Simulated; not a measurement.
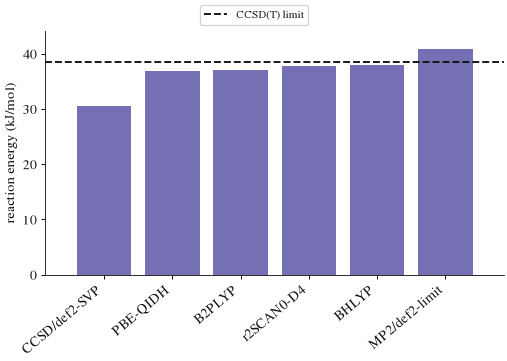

Electronic reaction energy of CH₅ClGeO (O[CH](Cl)[GeH3]) + SiNH₅ (N[SiH3]) → GeNH₅ ([NH2][GeH3]) + CH₅ClOSi (OC([SiH3])Cl) (SMILES in brackets) at several levels (functionals in def2-TZVPP unless a basis is named), isolated molecules at PBE0-D4 triple-zeta geometries, minima by their frequencies, no zero-point or thermal terms. The line is frozen-core CCSD(T) at the basis limit (MP2 extrapolated from triple and quadruple zeta, plus CCSD(T) less MP2 in a smaller set). PBE-QIDH and B2PLYP hold a correlation term that converges slowly with the basis, so part of the distance to the limit is basis error. No dispersion term is added to PBE-QIDH, B2PLYP and BHLYP. The distance of CCSD/def2-SVP to the limit includes basis error.

Q: What do zero-point energy and temperature add?

A: Zero-point change 0.6 kJ/mol; at 298.15 K and 1 bar the CCSD(T) limit plus thermal terms gives an enthalpy of reaction of 38.3 and a free energy of 39.2 kJ/mol (harmonic PBE0-D4 modes, ideal gas).

Q: What range do the values span, the line included?

A: From 30.5 kJ/mol (CCSD/def2-SVP) to 40.8 kJ/mol (MP2/def2-limit).

Caveats: no scalar relativity up to krypton; outer-core shells are correlated without core-valence functions, which makes the correlated values less sure.
